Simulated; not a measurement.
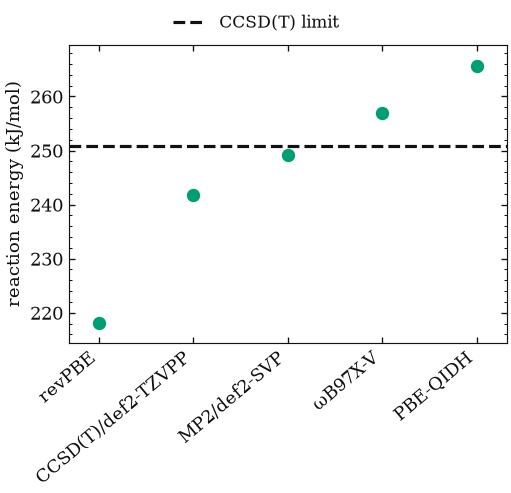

Electronic reaction energy of C₂H₈OSSi (CO[SiH2]SC) → CH₄S (CS) + CH₄OSi (CO[SiH]) [singlet] (SMILES in brackets) at several levels (functionals in def2-TZVPP unless a basis is named), isolated molecules at PBE0-D4 triple-zeta geometries, minima by their frequencies, no zero-point or thermal terms. The line is frozen-core CCSD(T) at the basis limit (MP2 extrapolated from triple and quadruple zeta, plus CCSD(T) less MP2 in a smaller set). PBE-QIDH holds a correlation term that converges slowly with the basis, so part of the distance to the limit is basis error. No dispersion term is added to revPBE and PBE-QIDH. The distance of CCSD(T)/def2-TZVPP and MP2/def2-SVP to the limit includes basis error. The limit lies 9.0 kJ/mol from CCSD(T)/def2-TZVPP, so the line itself is uncertain by a part of that.

### What range do the values span, the line included?

From 218.2 kJ/mol (revPBE) to 265.7 kJ/mol (PBE-QIDH).

### What do zero-point energy and temperature add?

Zero-point change −10.2 kJ/mol; at 298.15 K and 1 bar the CCSD(T) limit plus thermal terms gives an enthalpy of reaction of 242.1 and a free energy of 197.0 kJ/mol (harmonic PBE0-D4 modes, ideal gas).

Known limits of this run: one conformer of each flexible molecule.
